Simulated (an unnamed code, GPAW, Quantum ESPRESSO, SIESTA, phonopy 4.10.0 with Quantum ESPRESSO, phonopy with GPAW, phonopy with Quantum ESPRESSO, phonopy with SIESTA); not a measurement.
# KH3Pb (Pm-3m): modes at Γ in several programs

Is this structure of KH3Pb (Pm-3m) stable at the zone centre, and do the programs agree?

Program: Quantum ESPRESSO 7.5. Level of theory: DFT LDA, plane waves, GBRV ultrasoft pseudopotentials (first level). Results are calculated unless marked as measured.

The structure was built from a prototype and need not be the compound's stable phase.

## 1. Set-up

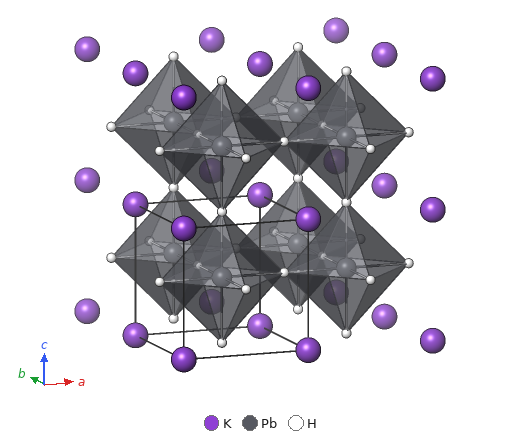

The cell as given, slightly off an axis (potassium purple, lead dark grey, hydrogen white). 2×2×2 cells are drawn. Some periodic images of atoms are drawn too.

## 2. A probe with smearing

A cheap run with smearing and empty bands tells whether the crystal has a gap, which sets the smearing width and the k meshes later on.

This step: DFT LDA, scalar-relativistic, plane waves, PAW; PAW set soft_1 (unnamed code).

File input.yaml:

```yaml
crystal:
  lattice:
    - [5.0246, 0.0, 0.0]
    - [0.0, 5.0246, 0.0]
    - [0.0, 0.0, 5.0246]
  atoms:
    - { symbol: K, position: [0.0, 0.0, 0.0] }
    - { symbol: Pb, position: [0.5, 0.5, 0.5] }
    - { symbol: H, position: [0.5, 0.5, 0.0] }
    - { symbol: H, position: [0.5, 0.0, 0.5] }
    - { symbol: H, position: [0.0, 0.5, 0.5] }
kpoints:
  mp_grid: { grid: [4, 4, 4] }
hamiltonian:
  xc: lda
  pseudopotentials: { kind: paw, paw: { folder: soft_1 }, xc_functional: pbe }
scf:
  occupations: { method: gaussian, width: 0.1 }
output:
  forces: true
  stress: true
  eigenvalues: true
```

Command:

```bash
$ dft run input.yaml --threads 4 --pin off --max-ram 9216MiB --backend cpu --events-out ev --progress --plain --runs-dir out
```

Numbers of over 12 decimals in the logs are rounded to 6 here.

The program printed:

```text
Engine: dft, aarch64-unknown-linux-gnu
Pseudopotentials: kind: paw
Pseudopotential: K, paw, valence charge 9, recommended cutoff 420 eV (normal), soft_1/K.paw
Pseudopotential: Pb, paw, valence charge 14, recommended cutoff 420 eV (normal), soft_1/Pb.paw
Pseudopotential: H, paw, valence charge 1, recommended cutoff 420 eV (normal), soft_1/H.paw
Functional definition: SPW92
  exchange = slater_x
  correlation = pw_c
Crystal: 5 atoms, lattice volume = 126.854 Å³
Basis set: ecut = 420 eV, 2517 PW (Γ)
Bands: 18, of which v1, the nominal top of the filled ones, is band 13 counted from 1 (12 counted from 0)
Symmetry: 48 space group operations
Space group: Pm-3m (ITA 221), of the structure as read, at distance tolerance 5.0e-5 Å
k-points: 10 of 64
Non-local potential: K, projectors of the file, l = 0: 3, l = 1: 2, l = 2: 2
Non-local potential: Pb, projectors of the file, l = 0: 2, l = 1: 2, l = 2: 2, l = 3: 1
[...]
--- Forces (eV/Å), atoms counted from 1 ---
  atom   1  K     -0.00000000    -0.00000000     0.00000000
  atom   2  Pb     0.00000000     0.00000000     0.00000000
  atom   3  H      0.00000000     0.00000000     0.00000000
  atom   4  H      0.00000000    -0.00000000     0.00000000
  atom   5  H      0.00000000     0.00000000     0.00000000
  max |Σ_I F_I| component: 2.12e-29 eV/Å
--- Stress (GPa, compression-positive) ---
       -5.113241       0.000000       0.000000
       -0.000000      -5.113241       0.000000
       -0.000000       0.000000      -5.113241
  P = ⅓ Tr σ = -5.1132 GPa (-51.132 kbar)
--- Band table (eV; the first three rows and the last of 10) ---
  k-point 0: bands = [... 9 lower, -6.4633, 1.1331, 1.1331, 1.9077, 3.0037, 3.0037, 3.0037, 7.2078, ... 1 higher]
  k-point 1: bands = [... 9 lower, -6.3170, -0.3303, 1.2104, 1.8295, 3.0961, 3.0961, 5.3623, 6.5760, ... 1 higher]
  k-point 2: bands = [... 9 lower, -6.1479, -1.2276, 1.2940, 2.0468, 3.1952, 3.1952, 5.4816, 6.3727, ... 1 higher]
  k-point 9: bands = [... 9 lower, -5.5391, -0.8604, -0.8604, -0.8604, 5.3694, 5.3694, 5.3694, 7.0372, ... 1 higher]
[key lines of the parts left out:]
SCF converged after 8 iterations
Free energy (F): -13145.681483 eV
Fermi energy:    2.525241 eV
```

Elapsed: 0.6 s, on 4 threads of Arm Neoverse V2, shared host; peak memory 0.34 GiB.

Numbers from this step:

| Item | Value |
| --- | --- |
| pressure | -5.113 GPa |
| gap on the k-mesh | 0.9568 eV |
| volume per atom | 25.37 Å³ |

A gap of 0.96 eV opens on this mesh, so the crystal is taken as an insulator; the start stands at -5.1 GPa.

## 3. The level's own cell, Quantum ESPRESSO LDA

A level has its own equilibrium cell, which is sought here; levels that aren't relaxed below take the first one's cell. Plane waves with GBRV ultrasoft potentials: the basis doesn't move with the atoms and converges with the cutoff.

This step: DFT LDA, plane waves, GBRV ultrasoft pseudopotentials (Quantum ESPRESSO 7.5).

File relax.py:

```python
import os
import numpy as np
from ase.io import read, write
from ase.calculators.espresso import Espresso, EspressoProfile
from ase.constraints import FixSymmetry
from ase.optimize import BFGS
from ase.filters import FrechetCellFilter

def calculator(label):
    return Espresso(profile=EspressoProfile(command='mpirun -n 4 pw.x -nk 4', pseudo_dir=os.path.abspath('pseudo')), directory=label,
                    pseudopotentials={'K': 'K.upf', 'Pb': 'Pb.upf', 'H': 'H.upf'}, kpts=(6, 6, 6),
                    input_data=dict(ecutwfc=54.0, ecutrho=324.0, occupations='smearing', smearing='gaussian', degauss=0.002, conv_thr=1e-10,
                                    mixing_beta=0.7, electron_maxstep=200, tprnfor=True, tstress=True, disk_io='none'))

atoms = read('POSCAR')
atoms.set_constraint(FixSymmetry(atoms, symprec=1e-3))
atoms.calc = calculator('relax')
opt = BFGS(FrechetCellFilter(atoms), trajectory='relax.traj')
if not opt.run(fmax=0.002, steps=80):
    raise RuntimeError('relaxation not converged')
print('cell', atoms.cell.cellpar().round(4), 'volume per atom', round(atoms.get_volume() / len(atoms), 4))
```

File POSCAR:

```
K  Pb H 
 1.0000000000000000
     5.0246000000000004    0.0000000000000000    0.0000000000000000
     0.0000000000000000    5.0246000000000004    0.0000000000000000
     0.0000000000000000    0.0000000000000000    5.0246000000000004
 K   Pb  H  
   1   1   3
Direct
  0.0000000000000000  0.0000000000000000  0.0000000000000000
  0.5000000000000000  0.5000000000000000  0.5000000000000000
  0.5000000000000000  0.5000000000000000  0.0000000000000000
  0.5000000000000000  0.0000000000000000  0.5000000000000000
  0.0000000000000000  0.5000000000000000  0.5000000000000000
```

Command:

```bash
$ python relax.py
```

The program printed:

```text
[clock times left out]
Step          Energy          fmax
BFGS:    0    -3052.204625        0.873564
BFGS:    1    -3052.236971        0.862423
BFGS:    2    -3052.693720        0.655664
BFGS:    3    -3053.009019        0.388991
BFGS:    4    -3053.147617        0.082105
BFGS:    5    -3053.152348        0.021338
BFGS:    6    -3053.152760        0.000613
cell [ 4.4077  4.4077  4.4077 90.     90.     90.    ] volume per atom 17.1265
```

Relaxation path:

```
step  energy less that of the first step (eV)  volume (Å³)
   1                                   0.0000       126.85
   2                                  -0.0323       125.91
   3                                  -0.4891       111.67
   4                                  -0.8044        99.04
   5                                  -0.9430        87.84
   6                                  -0.9477        85.07
   7                                  -0.9481        85.63
```

```
     cell as run  before  after   change
           a (Å)   5.025  4.408  -12.3 %
           b (Å)   5.025  4.408  -12.3 %
           c (Å)   5.025  4.408  -12.3 %
volume (Å³/atom)   25.37  17.13  -32.5 %
```

The relaxed structure:

```
CELL_PARAMETERS angstrom
4.40771 0.00000 0.00000
0.00000 4.40771 0.00000
0.00000 0.00000 4.40771
ATOMIC_POSITIONS crystal
K 0.00000 0.00000 0.00000
Pb 0.50000 0.50000 0.50000
H 0.50000 0.50000 0.00000
H 0.50000 0.00000 0.50000
H 0.00000 0.50000 0.50000
```

Numbers from this step:

```
volume per atom : 17.13 Å³
```

The cutoff is raised for this step, since the stress converges more slowly than the forces and a low one would shrink the cell.

## 4. Forces on displaced atoms, Quantum ESPRESSO LDA (own cell)

At the zone centre all cells move alike, so single atoms of the unit cell are moved, by 0.02 Å along the few directions that symmetry leaves unlike.

File forces.py:

```python
import os
import numpy as np
from ase.io import read, write
from ase.calculators.espresso import Espresso, EspressoProfile
from glob import glob

def calculator(label):
    return Espresso(profile=EspressoProfile(command='mpirun -n 4 pw.x -nk 4', pseudo_dir=os.path.abspath('pseudo')), directory=label,
                    pseudopotentials={'K': 'K.upf', 'Pb': 'Pb.upf', 'H': 'H.upf'}, kpts=(6, 6, 6),
                    input_data=dict(ecutwfc=40.0, ecutrho=240.0, occupations='smearing', smearing='gaussian', degauss=0.002, conv_thr=1e-10,
                                    mixing_beta=0.7, electron_maxstep=200, tprnfor=True, tstress=False, disk_io='none'))

forces = []
for name in sorted(glob('POSCAR-*')):
    atoms = read(name, format='vasp')
    atoms.calc = calculator(name.replace('POSCAR', 'disp'))
    forces.append(atoms.get_forces())
    print(name, 'energy', round(atoms.get_potential_energy(), 6), 'eV  largest force', round(float(abs(forces[-1]).max()), 5), 'eV/A', flush=True)
np.save('forces.npy', np.array(forces))
```

File POSCAR:

```
K  Pb H 
 1.0000000000000000
     4.4077121000000021    0.0000000000000000    0.0000000000000000
     0.0000000000000000    4.4077121000000021    0.0000000000000000
     0.0000000000000000    0.0000000000000000    4.4077121000000021
 K   Pb  H  
   1   1   3
Direct
  0.0000000000000000  0.0000000000000000  0.0000000000000000
  0.5000000000000000  0.5000000000000000  0.5000000000000000
  0.5000000000000000  0.5000000000000000  0.0000000000000000
  0.5000000000000000  0.0000000000000000  0.5000000000000000
  0.0000000000000000  0.5000000000000000  0.5000000000000000
```

File displace.py:

```python
import phonopy
from phonopy.interface.calculator import read_crystal_structure, write_supercells_with_displacements

cell, info = read_crystal_structure('POSCAR', interface_mode='vasp')
ph = phonopy.Phonopy(cell, supercell_matrix=[1, 1, 1], primitive_matrix='P')
ph.generate_displacements(distance=0.02)
write_supercells_with_displacements('vasp', ph.supercell, ph.supercells_with_displacements)
ph.save('phonopy_disp.yaml')
print(len(ph.supercells_with_displacements), 'displaced supercells of', len(ph.supercell), 'atoms')
```

Command:

```bash
$ python displace.py
$ python forces.py
```

The program printed:

```text
POSCAR-001 energy -3053.115826 eV  largest force 0.01944 eV/A
POSCAR-002 energy -3053.115674 eV  largest force 0.04032 eV/A
POSCAR-003 energy -3053.116226 eV  largest force 0.05114 eV/A
```

The largest force components lie between 0.019 and 0.051 eV/Å. The forces are taken at 40 Ry, well under the cutoff of the relaxation, so they carry a larger basis error.

## 5. From forces to phonons, Quantum ESPRESSO LDA (own cell)

Forces over shifts give the constants, symmetry fills in the rest, and the drift of the forces is removed so that the acoustic modes vanish at Γ.

File phonons.py:

```python
import numpy as np
import phonopy

ph = phonopy.load('phonopy_disp.yaml', produce_fc=False, is_nac=False)
f = np.load('forces.npy')
ph.forces = f - f.mean(axis=1, keepdims=True)
ph.produce_force_constants()
ph.symmetrize_force_constants()
ph.run_qpoints([[0, 0, 0]])
print('THz', np.round(ph.qpoints.frequencies[0], 3))
ph.set_irreps([0, 0, 0], degeneracy_tolerance=0.05)
ph.show_irreps()
```

Command:

```bash
$ python phonons.py
```

The program printed:

```text
THz [-30.312 -30.312 -30.312  -2.796  -2.796  -2.796  -0.     -0.     -0.
   1.344   1.344   1.344   9.967   9.967   9.967]

-------------------------------
  Irreducible representations
-------------------------------
q-point: [0. 0. 0.]
Point group: m-3m
Point group at q-point: m-3m

Original rotation matrices:

     1         2         3         4         5         6
 --------  --------  --------  --------  --------  --------
  1  0  0  -1  0  0   0 -1  0   0  1  0  -1  0  0   1  0  0
  0  1  0   0 -1  0   1  0  0  -1  0  0   0 -1  0   0  1  0
  0  0  1   0  0 -1   0  0  1   0  0 -1   0  0  1   0  0 -1

     7         8         9        10        11        12
 --------  --------  --------  --------  --------  --------
  0  1  0   0 -1  0   1  0  0  -1  0  0   0 -1  0   0  1  0
 -1  0  0   1  0  0   0 -1  0   0  1  0  -1  0  0   1  0  0
  0  0  1   0  0 -1   0  0 -1   0  0  1   0  0 -1   0  0  1

    13        14        15        16        17        18
 --------  --------  --------  --------  --------  --------
 -1  0  0   1  0  0   0  1  0   0 -1  0   0  0  1   0  0 -1
  0  1  0   0 -1  0   1  0  0  -1  0  0   1  0  0  -1  0  0
  0  0 -1   0  0  1   0  0 -1   0  0  1   0  1  0   0 -1  0

    19        20        21        22        23        24
 --------  --------  --------  --------  --------  --------
  0  0  1   0  0 -1   0  0  1   0  0 -1   0  0  1   0  0 -1
  0 -1  0   0  1  0  -1  0  0   1  0  0   0  1  0   0 -1  0
  1  0  0  -1  0  0   0 -1  0   0  1  0  -1  0  0   1  0  0

    25        26        27        28        29        30
 --------  --------  --------  --------  --------  --------
  0  0 -1   0  0  1   0  0 -1   0  0  1   0  0 -1   0  0  1
  1  0  0  -1  0  0   0 -1  0   0  1  0  -1  0  0   1  0  0
  0 -1  0   0  1  0  -1  0  0   1  0  0   0  1  0   0 -1  0

    31        32        33        34        35        36
 --------  --------  --------  --------  --------  --------
  0  0 -1   0  0  1   0  1  0   0 -1  0   1  0  0  -1  0  0
[...]
37        38        39        40        41        42
 --------  --------  --------  --------  --------  --------
[...]
43        44        45        46        47        48
 --------  --------  --------  --------  --------  --------
[...]
Transformation matrix:

 1.000  0.000  0.000
 0.000  1.000  0.000
 0.000  0.000  1.000

Rotation matrices after transformation matrix:

     E         i        C4        S4       C4^2       sgh
 --------  --------  --------  --------  --------  --------
[...]
C4        S4       C4^2       sgh       C2        sgd
 --------  --------  --------  --------  --------  --------
[...]
C4^2       sgh       C2        sgd       C3        S6
 --------  --------  --------  --------  --------  --------
[...]
C2        sgd       C3        S6        C4        S4
 --------  --------  --------  --------  --------  --------
[...]
C3        S6        C2        sgd       C3        S6
 --------  --------  --------  --------  --------  --------
[...]
C4        S4        C3        S6        C4        S4
 --------  --------  --------  --------  --------  --------
[...]
0  1  0   0 -1  0   0  0  1   0  0 -1   0  0  1   0  0 -1
  1  0  0  -1  0  0   1  0  0  -1  0  0   0 -1  0   0  1  0

    C3        S6        C2        sgd       C3        S6
 --------  --------  --------  --------  --------  --------
  0 -1  0   0  1  0  -1  0  0   1  0  0   0 -1  0   0  1  0
  0  0  1   0  0 -1   0  0  1   0  0 -1   0  0 -1   0  0  1
 -1  0  0   1  0  0   0  1  0   0 -1  0   1  0  0  -1  0  0

    C2        sgd       C3        S6        C4        S4
 --------  --------  --------  --------  --------  --------
 -1  0  0   1  0  0   0  1  0   0 -1  0   1  0  0  -1  0  0
  0  0 -1   0  0  1   0  0 -1   0  0  1   0  0 -1   0  0  1
  0 -1  0   0  1  0  -1  0  0   1  0  0   0  1  0   0 -1  0

Character table:

  1 ( -30.312): T1u
    ( 3,   0.0) ( 3, 180.0) ( 1,   0.0) ( 1, 180.0) ( 1, 180.0) ( 1,   0.0)
    ( 1,   0.0) ( 1, 180.0) ( 1, 180.0) ( 1,   0.0) ( 1, 180.0) ( 1,   0.0)
    ( 1, 180.0) ( 1,   0.0) ( 1, 180.0) ( 1,   0.0) ( 0,   0.0) ( 0,   0.0)
    ( 1, 180.0) ( 1,   0.0) ( 0,   0.0) ( 0,   0.0) ( 1,   0.0) ( 1, 180.0)
    ( 0,   0.0) ( 0,   0.0) ( 1, 180.0) ( 1,   0.0) ( 0,   0.0) ( 0,   0.0)
    ( 1,   0.0) ( 1, 180.0) ( 0,   0.0) ( 0,   0.0) ( 1,   0.0) ( 1, 180.0)
    ( 0,   0.0) ( 0,   0.0) ( 1, 180.0) ( 1,   0.0) ( 0,   0.0) ( 0,   0.0)
    ( 1, 180.0) ( 1,   0.0) ( 0,   0.0) ( 0,   0.0) ( 1,   0.0) ( 1, 180.0)

  4 (  -2.796): T2u
    ( 3,   0.0) ( 3, 180.0) ( 1, 180.0) ( 1,   0.0) ( 1, 180.0) ( 1,   0.0)
    ( 1, 180.0) ( 1,   0.0) ( 1, 180.0) ( 1,   0.0) ( 1,   0.0) ( 1, 180.0)
    ( 1, 180.0) ( 1,   0.0) ( 1,   0.0) ( 1, 180.0) ( 0,   0.0) ( 0,   0.0)
    ( 1,   0.0) ( 1, 180.0) ( 0,   0.0) ( 0,   0.0) ( 1, 180.0) ( 1,   0.0)
    ( 0,   0.0) ( 0,   0.0) ( 1,   0.0) ( 1, 180.0) ( 0,   0.0) ( 0,   0.0)
    ( 1, 180.0) ( 1,   0.0) ( 0,   0.0) ( 0,   0.0) ( 1, 180.0) ( 1,   0.0)
    ( 0,   0.0) ( 0,   0.0) ( 1,   0.0) ( 1, 180.0) ( 0,   0.0) ( 0,   0.0)
    ( 1,   0.0) ( 1, 180.0) ( 0,   0.0) ( 0,   0.0) ( 1, 180.0) ( 1,   0.0)

  7 (  -0.000): T1u
[...]
10 (   1.344): T1u
[...]
13 (   9.967): T1u
    ( 3,   0.0) ( 3, 180.0) ( 1,   0.0) ( 1, 180.0) ( 1, 180.0) ( 1,   0.0)
    ( 1,   0.0) ( 1, 180.0) ( 1, 180.0) ( 1,   0.0) ( 1, 180.0) ( 1,   0.0)
    ( 1, 180.0) ( 1,   0.0) ( 1, 180.0) ( 1,   0.0) ( 0,   0.0) ( 0,   0.0)
    ( 1, 180.0) ( 1,   0.0) ( 0,   0.0) ( 0,   0.0) ( 1,   0.0) ( 1, 180.0)
    ( 0,   0.0) ( 0,   0.0) ( 1, 180.0) ( 1,   0.0) ( 0,   0.0) ( 0,   0.0)
    ( 1,   0.0) ( 1, 180.0) ( 0,   0.0) ( 0,   0.0) ( 1,   0.0) ( 1, 180.0)
    ( 0,   0.0) ( 0,   0.0) ( 1, 180.0) ( 1,   0.0) ( 0,   0.0) ( 0,   0.0)
    ( 1, 180.0) ( 1,   0.0) ( 0,   0.0) ( 0,   0.0) ( 1,   0.0) ( 1, 180.0)
```

Worked out from the results:

```yaml
highest_optical_zone_centre_mode_no_lo_to_term: 332.5 cm⁻¹
lowest_optical_zone_centre_mode: -1011 cm⁻¹
```

No LO-TO term; unit eigenvectors of the mass-weighted matrix. The modes at Γ (shares of kinetic energy by element, %) (negative means imaginary):

```
mode  frequency (cm⁻¹)  symmetry  K %  Pb %  H %
   1           -1011.1       T1u    0     0  100
   2           -1011.1       T1u    0     0  100
   3           -1011.1       T1u    0     0  100
   4             -93.2       T2u    0     0  100
   5             -93.2       T2u    0     0  100
   6             -93.2       T2u    0     0  100
   7               0.0       T1u   16    83    1
   8               0.0       T1u   16    83    1
   9               0.0       T1u   16    83    1
  10              44.8       T1u   83    15    2
  11              44.8       T1u   83    15    2
  12              44.8       T1u   83    15    2
  13             332.5       T1u    1     2   97
  14             332.5       T1u    1     2   97
  15             332.5       T1u    1     2   97
```

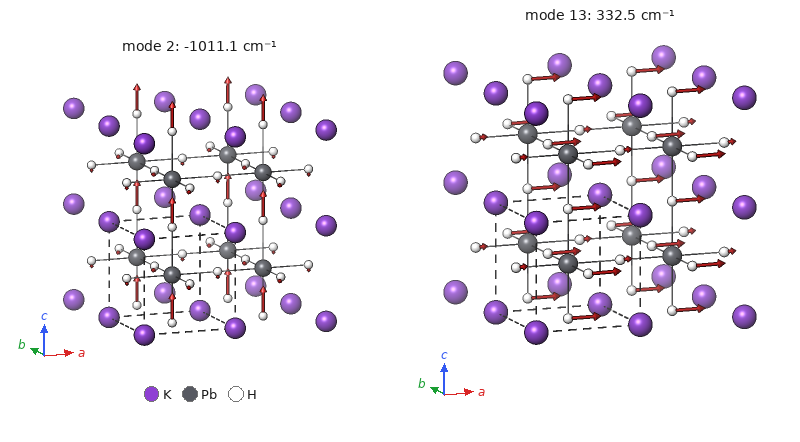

Displacement patterns of modes 2 and 13 at Γ; arrows are exaggerated. 2×2×2 cells are drawn. Some periodic images of atoms are drawn too.

The lowest optical mode at Γ is imaginary, 1011i cm⁻¹.

## 6. Relaxing the cell, GPAW LDA

A level has its own equilibrium cell, which is sought here; levels that aren't relaxed below take the first one's cell. Plane waves don't move with the atoms and converge with the cutoff; the PAW setups add fixed atomic parts.

This step: DFT LDA, scalar-relativistic, plane waves, GPAW PAW setups (GPAW 26.7.0).

File relax.py:

```python
import os
import numpy as np
from ase.io import read, write
from gpaw import GPAW, PW, FermiDirac
from ase.constraints import FixSymmetry
from ase.optimize import BFGS
from ase.filters import FrechetCellFilter

def calculator(label):
    return GPAW(mode=PW(850), xc='LDA', kpts={'size': (6, 6, 6), 'gamma': True}, occupations=FermiDirac(0.01),
                convergence={'forces': 1e-4, 'density': 1e-7}, maxiter=200, txt=label + '.txt')

atoms = read('POSCAR')
atoms.set_constraint(FixSymmetry(atoms, symprec=1e-3))
atoms.calc = calculator('relax')
opt = BFGS(FrechetCellFilter(atoms), trajectory='relax.traj')
if not opt.run(fmax=0.002, steps=80):
    raise RuntimeError('relaxation not converged')
print('cell', atoms.cell.cellpar().round(4), 'volume per atom', round(atoms.get_volume() / len(atoms), 4))
```

POSCAR is that of step 4.

Command:

```bash
$ mpirun -n 4 gpaw python relax.py
```

The program printed:

```text
[clock times left out]
Step          Energy          fmax
BFGS:    0      -15.878927        0.008353
BFGS:    1      -15.878930        0.008122
BFGS:    2      -15.878973        0.000082
cell [ 4.4039  4.4039  4.4039 90.     90.     90.    ] volume per atom 17.0824
cell [ 4.4039  4.4039  4.4039 90.     90.     90.    ] volume per atom 17.0824
cell [ 4.4039  4.4039  4.4039 90.     90.     90.    ] volume per atom 17.0824
cell [ 4.4039  4.4039  4.4039 90.     90.     90.    ] volume per atom 17.0824
```

Little changed from the start: no atom moved by 0.005 Å and no cell edge by 0.1 %.

Worked out from the results:

```yaml
volume_per_atom: 17.08 Å³
```

Its volume is 0.3 % below that of the first level. The cutoff is raised for this step, since the stress converges more slowly than the forces and a low one would shrink the cell.

[end of part 1 of 2]

[Host names and launcher messages were left out of these logs when they were recorded.]

[Logs are printed without paths, hosts, clocks, repeated set-up lines and the standing remarks that a program may print on its own settings, such as how far it seeks lower states.]

[Hosts, paths, dates, database ids (printed as entryN), source tags and the programs' standing remarks are cut or masked in the printed files.]
